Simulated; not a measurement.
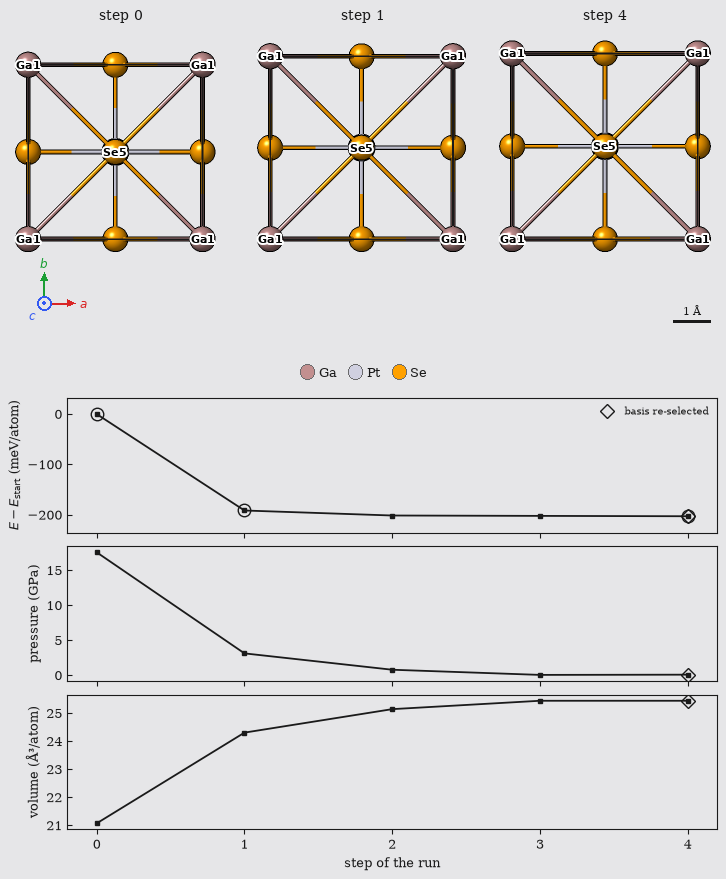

Frames of a relaxation of solid GaPtSe₃ (built on the cubic perovskite type) (coarse preliminary run), marked on the history of the run. The picture is a ball-and-stick view of the cell of the calculation, seen along the c axis.

Case: cubic perovskite type (Pm-3m, No. 221).

Theory: DFT PBE, scalar-relativistic, plane waves, PAW. Set-up: plane-wave cutoff 420 eV; k-point mesh 4 × 4 × 4; occupations gaussian; smearing width 0.1 eV; no spin polarisation; cell and atoms relaxed; force threshold 0.04 eV/Å; at most 70 steps.

**Describe the path.**

Over 3 accepted moves (4 points after the start) the energy falls by 203 meV per atom. All forces vanish by symmetry, so only the cell relaxes. Pressure: 17.57 GPa at the start and 0.09 GPa at the end. The SCF was repeated once at an unchanged geometry on a basis and grid sized afresh for the cell, which shifted the energy by 0.7 meV per atom at most. No atom moves by more than 0.005 Å relative to the cell. Cell: a = b = c 4.723 → 5.029 Å (+6.5 %). Volume +20.7 %. Near-neighbour distances that change, for instance: Ga–Se 3.340 → 3.556 Å, Pt–Se 2.362 → 2.515 Å. The space group stays Pm-3m (No. 221). Energy changes below include the shifts from bases selected anew. From step 0 to 1: volume +15.3 %, energy −191 meV per atom. From step 1 to 4: volume +4.7 %, energy −11.4 meV per atom.

Time and hardware: the PBE cell relaxation behind this (5 atoms in its input) took 20 s of wall time on one thread of Arm Neoverse V1, with a peak memory of 0.4 GiB. Command: `dft run input.yaml --threads 1 --pin off --max-ram 2560MiB --backend cpu --events-out ev --progress --plain --runs-dir out`. The host was shared with other jobs. The program was a development build.
